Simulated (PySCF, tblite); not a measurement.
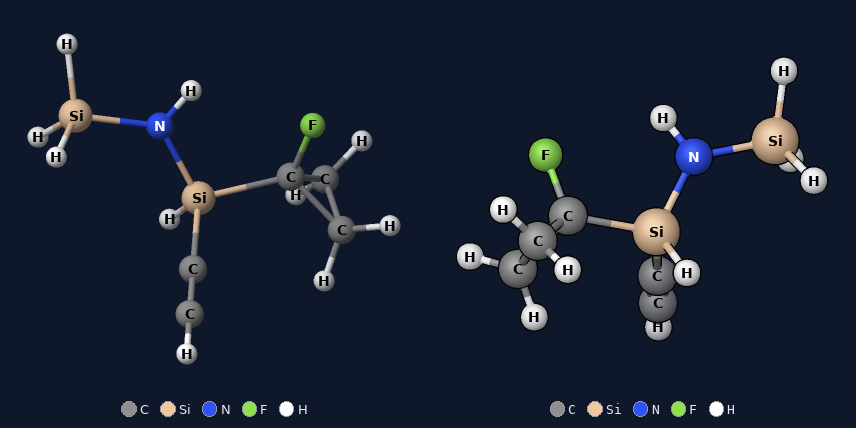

Both panels show the same species.

Computed geometry: GFN2-xTB optimisation. A GFN2-xTB frequency run at this geometry shows a minimum.

**Give the formula.**

C5H10FNSi2, 19 atoms: 5 carbon, 10 hydrogen, 1 fluorine, 1 nitrogen and 2 silicon.

**How many bonds of each kind are drawn?**

5 C–H, 4 C–C, 4 Si–H, 2 C–Si, 2 N–Si, 1 C–F, 1 N–H.

The parts below concern this one geometry. Atoms keep their numbers from picture to picture.

**Geometry**

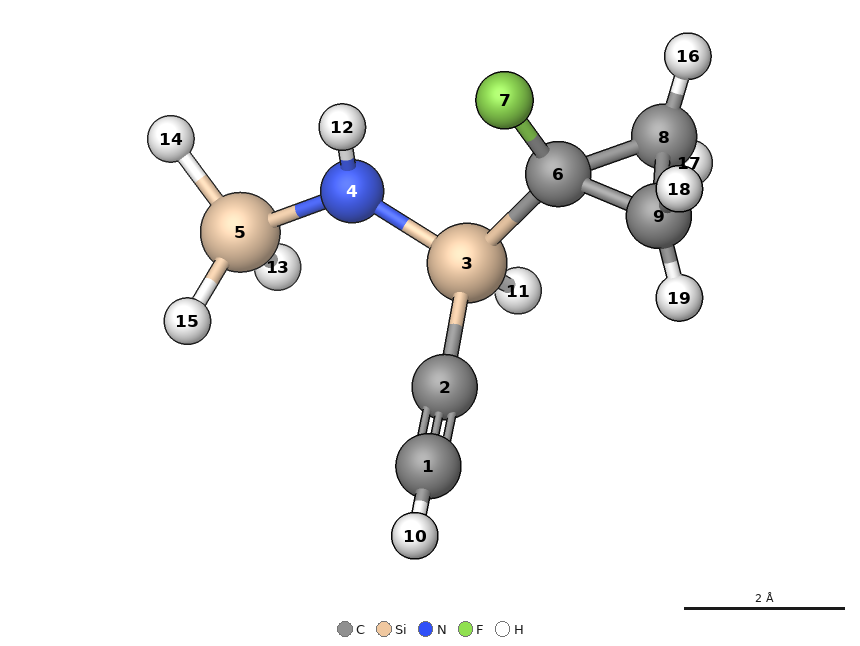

Numbered structure. A GFN2-xTB frequency run at this geometry shows a minimum.

Estimate the angles C1–C2–Si3, Si3–N4–H12, Si3–C6–F7, Si3–C6–C8, N4–Si5–H15, C6–C8–H16, C6–C8–H17, C6–C9–C8, C6–C9–H19, F7–C6–C8, C8–C9–H18, C8–C9–H19.

```
     angle  degrees
 C1–C2–Si3    178.6
Si3–N4–H12    115.3
 Si3–C6–F7    113.7
 Si3–C6–C8    122.5
N4–Si5–H15    110.9
 C6–C8–H16    117.4
 C6–C8–H17    118.0
  C6–C9–C8     60.0
 C6–C9–H19    117.5
  F7–C6–C8    114.4
 C8–C9–H18    117.7
 C8–C9–H19    119.1
```

**NMR shielding**

The questions are on isotropic NMR shieldings of the C atoms. A GFN2-xTB frequency run at this geometry shows a minimum. Properties computed with GIAO PBE0/pcSseg-1 NMR shielding, non-relativistic, gas phase (PySCF 2.14.0).

Give the isotropic NMR shieldings of the C atoms atom by atom.

| atom | σ (ppm) |
| --- | --- |
| C1 | 84.6 |
| C2 | 96.7 |
| C6 | 114.6 |
| C8 | 172.1 |
| C9 | 175.5 |

**Quadrupole coupling**

A GFN2-xTB frequency run at this geometry shows a minimum. Electric field gradients from the ground-state density, PBE0/pcSseg-1 (PySCF 2.14.0), non-relativistic apart from any core potentials.

Give the largest field-gradient component, the quadrupole coupling constant and the asymmetry for 14N at N4 (Q = 20.44 mb), 2H at H10 (Q = 2.86 mb), 2H at H11 (Q = 2.86 mb).

```csv
atom,V_zz (a.u.),e²qQ/h (MHz),η
N4,−0.757,−3.64,0.39
H10,0.386,0.259,0.00
H11,0.158,0.106,0.03
```

**Electronic properties**

A GFN2-xTB frequency run at this geometry shows a minimum. Method: PBE0/pcSseg-1, gas phase (PySCF 2.14.0).

**Give the LUMO energy (Kohn–Sham orbital) at this level.**

−0.35 eV.

**Estimate the HOMO energy (Kohn–Sham orbital).**

−7.57 eV.

**Give the dipole moment at this level.**

0.82 D.

**Bond orders**

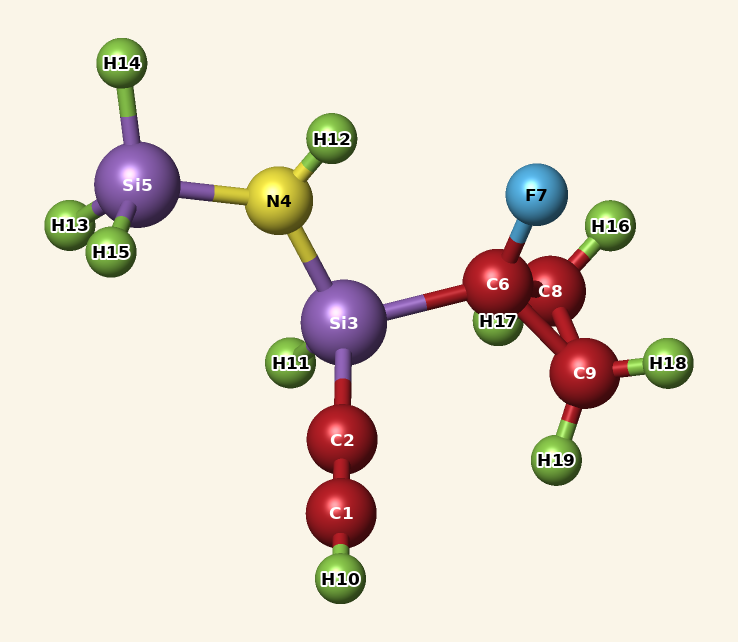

Every bond is drawn as one stick. A GFN2-xTB frequency run at this geometry shows a minimum. Level of theory: PBE0/pcSseg-1 (PySCF 2.14.0).

List the Mayer bond orders of C1–C2, C2–Si3, Si3–N4, Si3–C6, N4–Si5, C6–F7, C6–C8, C6–C9, C8–C9 (bonds between heavy atoms, one of each equivalent set).

```tsv
bond	Mayer order	length (Å)
C1–C2	2.55	1.203
C2–Si3	0.85	1.856
Si3–N4	1.02	1.722
Si3–C6	0.82	1.896
N4–Si5	0.94	1.734
C6–F7	0.84	1.386
C6–C8	0.94	1.498
C6–C9	0.95	1.496
C8–C9	0.96	1.497
```

The geometry is semi-empirical. Around Si such bond lengths and angles can be off by a tenth of an ångström or more and by several degrees, and values that hang on the shape move with them.

Wall time with 19 atoms in the input: PBE0/pcSseg-1 NMR shielding in PySCF, 81 s, on one thread of Arm Neoverse N1. The times give a sense of scale. The hosts were shared, so the times are rough.
